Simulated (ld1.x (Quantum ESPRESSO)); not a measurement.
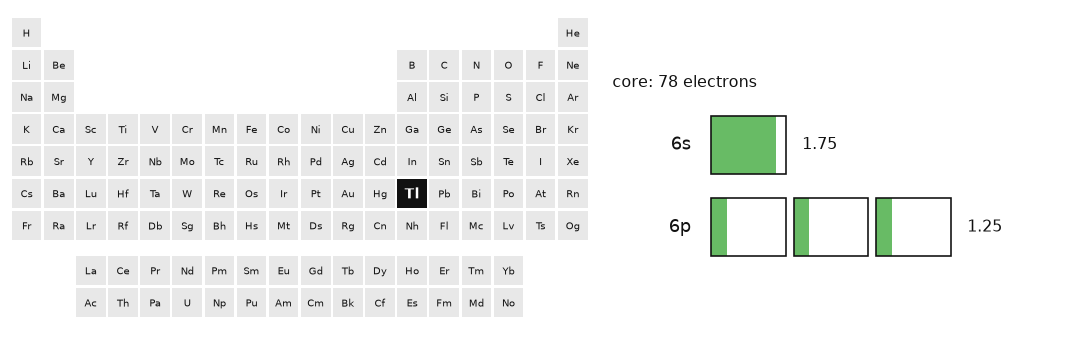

*Left, the place of thallium in the periodic table; right, the valence shells of the reference configuration: a box for each of the 2l + 1 orbitals, shaded by the share of the shell that is filled, with the electron count at the right.*

## Run report: Tl, pseudopotential generation

- system: thallium (Tl, Z = 81), core [Xe] 4f14 5d10, reference valence 6s1.75 6p1.25, valence charge 3.
- method: PAW potential, Wu–Cohen, scalar-relativistic, made with ld1.x (Quantum ESPRESSO) 7.5

## Input file
```
 &input
   title='Tl', zed=81., rel=1, dft='WC', iswitch=3,
   config='[Xe] 4f14 5d10 6s1.75 6p1.25 6d-2',
   nld=3, rlderiv=3.60, eminld=-3.0, emaxld=5.0, deld=0.02
 /
 &inputp
   pseudotype=3, lpaw=.true., tm=.true., lloc=2,
   nlcc=.true., new_core_ps=.true.,
   which_augfun='BG', rmatch_augfun=1.10,
   file_pseudopw='Tl.UPF', file_wfcaegen='ae.wfc', file_wfcncgen='nc.wfc', file_beta='beta', file_chi='chi', file_wfcusgen='us.wfc'
 /
5
6S  1  0   1.75   0.00  1.30  1.75  0.0
6S  1  0   0.00   0.10  1.30  1.75  0.0
6P  2  1   1.25   0.00  2.70  3.30  0.0
6P  2  1   0.00   1.70  2.70  3.30  0.0
6D  3  2  -2.00   0.30  2.80  2.80  0.0
 &test
   configts(1)='6s1.75 6p1.25'
 /
```

Hardware: 1 CPU thread, shared host.

Command:
```bash
ld1.x < Tl.in > Tl.out
```

## The program's output
```
     Program LD1 v.7.5
     --------------------------- All-electron run ----------------------------

     Tl
     scalar relativistic calculation

     atomic number is 81.00
     dft =WC   lsd =0 sic =0 latt =0  beta=0.20 tr2=1.0E-14
     Exchange-correlation= WC
                           (   1   4  11   4   0   0   0)
     mesh =1281 r(mesh) = 100.03807 a.u. xmin = -7.00 dx = 0.01250
     1 Ry =  13.60569312 eV, c = 137.03599908

     n l     nl                  e(Ry)          e(Ha)          e(eV)
     1 0     1S 1( 2.00)     -6293.8511     -3146.9255    -85632.2062
     2 0     2S 1( 2.00)     -1120.6112      -560.3056    -15246.6919
     2 1     2P 1( 6.00)      -963.7553      -481.8777    -13112.5590
     3 0     3S 1( 2.00)      -267.4978      -133.7489     -3639.4931
     3 1     3P 1( 6.00)      -222.3630      -111.1815     -3025.4027
     4 0     4S 1( 2.00)       -59.7181       -29.8590      -812.5055
     4 1     4P 1( 6.00)       -44.9254       -22.4627      -611.2410
     3 2     3D 1(10.00)      -175.6210       -87.8105     -2389.4451
     5 0     5S 1( 2.00)        -9.6680        -4.8340      -131.5397
     5 1     5P 1( 6.00)        -5.6287        -2.8143       -76.5817
     4 2     4D 1(10.00)       -27.5962       -13.7981      -375.4661
     4 3     4F 1(14.00)        -8.4204        -4.2102      -114.5650
     5 2     5D 1(10.00)        -1.1706        -0.5853       -15.9270
     6 0     6S 1( 1.75)        -0.7302        -0.3651        -9.9353
     6 1     6P 1( 1.25)        -0.1877        -0.0938        -2.5535

     final scf error:  9.0E-15 reached in  25 iterations

     Etot =  -40489.140532 Ry,  -20244.570266 Ha, -550882.820895 eV

     Ekin =   45619.425626 Ry,   22809.712813 Ha,  620683.905518 eV
     Encl = -100993.415936 Ry,  -50496.707968 Ha,-1374085.424673 eV
     Eh   =   15638.802414 Ry,    7819.401207 Ha,  212776.746458 eV
     Exc  =    -753.952636 Ry,    -376.976318 Ha,  -10258.048198 eV

     normalization and overlap integrals

     s(1S/1S) =  1.000000  <r> =   0.0163  <r2> =    0.0004  r(max) =   0.0100
     s(2S/2S) =  1.000000  <r> =   0.0687  <r2> =    0.0056  r(max) =   0.0582
     s(2P/2P) =  1.000000  <r> =   0.0623  <r2> =    0.0048  r(max) =   0.0482
     s(3S/3S) =  1.000000  <r> =   0.1776  <r2> =    0.0361  r(max) =   0.1642
     s(3P/3P) =  1.000000  <r> =   0.1793  <r2> =    0.0373  r(max) =   0.1642
     s(4S/4S) =  1.000000  <r> =   0.3916  <r2> =    0.1731  r(max) =   0.3699
     s(4P/4P) =  1.000000  <r> =   0.4176  <r2> =    0.1982  r(max) =   0.3889
     s(3D/3D) =  1.000000  <r> =   0.1624  <r2> =    0.0309  r(max) =   0.1327
     s(5S/5S) =  1.000000  <r> =   0.8765  <r2> =    0.8614  r(max) =   0.8030
     s(5P/5P) =  1.000000  <r> =   1.0071  <r2> =    1.1458  r(max) =   0.8986
     s(4D/4D) =  1.000000  <r> =   0.4398  <r2> =    0.2233  r(max) =   0.3938
     s(4F/4F) =  1.000000  <r> =   0.4677  <r2> =    0.2629  r(max) =   0.3563
     s(5D/5D) =  1.000000  <r> =   1.3892  <r2> =    2.2712  r(max) =   1.1113
     s(6S/6S) =  1.000000  <r> =   2.4578  <r2> =    6.8894  r(max) =   2.0762
     s(6P/6P) =  1.000000  <r> =   3.7171  <r2> =   16.3491  r(max) =   2.8736

     ------------------------ End of All-electron run ------------------------

     --------------------- Generating PAW atomic setup --------------------

      Generating local pot.: lloc=2, matching radius rcloc =   2.8000

      Computing core charge for nlcc:

       r > 2.10 : true rho core
      Core charge pseudized with two Bessel functions
      Integrated core pseudo-charge :  12.41
      Wfc-us  6S rcutus= 1.743  Estimated cut-off energy=    39.39 Ry
      Wfc-us  6S rcutus= 1.743  Estimated cut-off energy=    14.25 Ry
      Wfc-us  6P rcutus= 3.339  Estimated cut-off energy=     6.89 Ry
      Wfc-us  6P rcutus= 3.339  Estimated cut-off energy=    13.69 Ry

     Required augmentation: BG   radius:    1.100000
     Message from routine us2paw:
     WARNING: using Bloechl style augmentation functions is not a good idea, as analytical overlap are not implemented in pwscf: use BESSEL or GAUSS instead.
     Message from routine us2paw:
     WARNING: using Bloechl style augmentation functions is not a good idea, as analytical overlap are not implemented in pwscf: use BESSEL or GAUSS instead.
     Message from routine us2paw:
     WARNING: using Bloechl style augmentation functions is not a good idea, as analytical overlap are not implemented in pwscf: use BESSEL or GAUSS instead.
     Message from routine us2paw:
     WARNING: using Bloechl style augmentation functions is not a good idea, as analytical overlap are not implemented in pwscf: use BESSEL or GAUSS instead.
     Message from routine us2paw:
     WARNING: using Bloechl style augmentation functions is not a good idea, as analytical overlap are not implemented in pwscf: use BESSEL or GAUSS instead.
     Message from routine us2paw:
     WARNING: using Bloechl style augmentation functions is not a good idea, as analytical overlap are not implemented in pwscf: use BESSEL or GAUSS instead.
     Message from routine us2paw:
     WARNING: using Bloechl style augmentation functions is not a good idea, as analytical overlap are not implemented in pwscf: use BESSEL or GAUSS instead.
     Message from routine us2paw:
     WARNING: using Bloechl style augmentation functions is not a good idea, as analytical overlap are not implemented in pwscf: use BESSEL or GAUSS instead.
     Message from routine us2paw:
     WARNING: using Bloechl style augmentation functions is not a good idea, as analytical overlap are not implemented in pwscf: use BESSEL or GAUSS instead.
     Message from routine us2paw:
     WARNING: using Bloechl style augmentation functions is not a good idea, as analytical overlap are not implemented in pwscf: use BESSEL or GAUSS instead.
     Message from routine us2paw:
     WARNING: using Bloechl style augmentation functions is not a good idea, as analytical overlap are not implemented in pwscf: use BESSEL or GAUSS instead.
     Message from routine us2paw:
     WARNING: using Bloechl style augmentation functions is not a good idea, as analytical overlap are not implemented in pwscf: use BESSEL or GAUSS instead.
     Message from routine us2paw:
     WARNING: using Bloechl style augmentation functions is not a good idea, as analytical overlap are not implemented in pwscf: use BESSEL or GAUSS instead.
     Message from routine us2paw:
     WARNING: using Bloechl style augmentation functions is not a good idea, as analytical overlap are not implemented in pwscf: use BESSEL or GAUSS instead.
     Message from routine us2paw:
     WARNING: using Bloechl style augmentation functions is not a good idea, as analytical overlap are not implemented in pwscf: use BESSEL or GAUSS instead.
     Message from routine us2paw:
     WARNING: using Bloechl style augmentation functions is not a good idea, as analytical overlap are not implemented in pwscf: use BESSEL or GAUSS instead.
     Message from routine us2paw:
     WARNING: using Bloechl style augmentation functions is not a good idea, as analytical overlap are not implemented in pwscf: use BESSEL or GAUSS instead.
     Message from routine us2paw:
     WARNING: using Bloechl style augmentation functions is not a good idea, as analytical overlap are not implemented in pwscf: use BESSEL or GAUSS instead.
     Message from routine us2paw:
     WARNING: using Bloechl style augmentation functions is not a good idea, as analytical overlap are not implemented in pwscf: use BESSEL or GAUSS instead.
     Message from routine us2paw:
     WARNING: using Bloechl style augmentation functions is not a good idea, as analytical overlap are not implemented in pwscf: use BESSEL or GAUSS instead.
     Message from routine us2paw:
     WARNING: using Bloechl style augmentation functions is not a good idea, as analytical overlap are not implemented in pwscf: use BESSEL or GAUSS instead.
     Gaussians generated with zeta:    22.778926

 %%%%%%%%%%%%%%%%%%%%%%%%%%%%%%%%%%%%%%%%%%%%%%%%%%%%%%%%%%%%%%%%%%%%%%%%%%%%%%
     Error in routine new_paw_hamiltonian (1):
     negative rho
 %%%%%%%%%%%%%%%%%%%%%%%%%%%%%%%%%%%%%%%%%%%%%%%%%%%%%%%%%%%%%%%%%%%%%%%%%%%%%%

     stopping ...
```

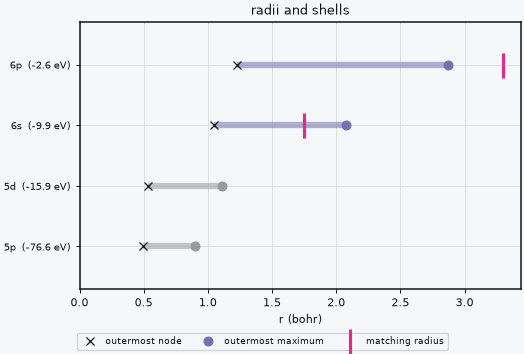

*Outer shells of the all-electron reference atom: each bar runs from the outermost node (or the nucleus) to the outermost maximum of u(r); the tick is the radius chosen for the pseudo-wave. Shells without a tick have no pseudo-wave of their own. Levels, nodes and maxima are from ld1.x, scalar-relativistic.*

- Radii against the shells: 6s: 1.75 bohr, between node and maximum; 6p: 3.30 bohr, outside the maximum.

## What the run reported

- outcome: ended with an error
- wall time: 0.89 s

## Diagnosis

The generator stopped with the message “new_paw_hamiltonian: negative rho”. In words: the spherical valence density built from the smooth waves and the augmentation charge turned negative at some radius.
